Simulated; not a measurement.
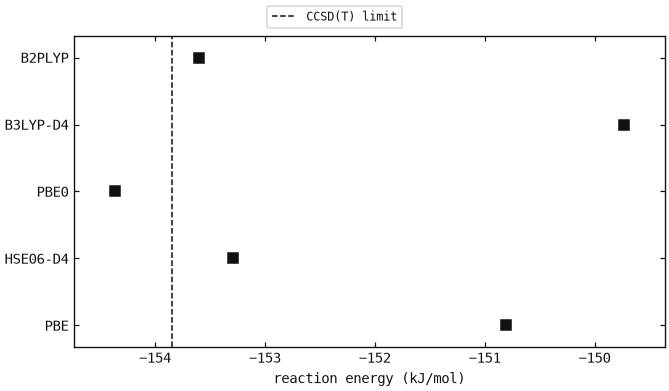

Electronic reaction energy of C₄H₁₁Al (C[CH2][AlH][CH2]C) + H₂Se ([SeH2]) → C₂H₇AlSe (C[CH2][AlH][SeH]) + C₂H₆ (CC) (SMILES in brackets) at several levels (functionals in def2-TZVPP unless a basis is named), isolated molecules at PBE0-D4 triple-zeta geometries, minima by their frequencies, no zero-point or thermal terms. The line is frozen-core CCSD(T) at the basis limit (MP2 extrapolated from triple and quadruple zeta, plus CCSD(T) less MP2 in a smaller set). B2PLYP holds a correlation term that converges slowly with the basis, so part of the distance to the limit is basis error. No dispersion term is added to B2PLYP, PBE0 and PBE.

> What range do the values span, the line included?

From −154.4 kJ/mol (PBE0) to −149.7 kJ/mol (B3LYP-D4).

> Give the values.

```csv
level,kJ/mol,less CCSD(T) limit
B2PLYP,−153.6,0.2
B3LYP-D4,−149.7,4.1
PBE0,−154.4,−0.5
HSE06-D4,−153.3,0.6
PBE,−150.8,3.0
CCSD(T) limit,−153.8,0.0
```

Known limits of this run: no scalar relativity up to krypton; outer-core shells are correlated without core-valence functions, which makes the correlated values less sure; one conformer of each flexible molecule.
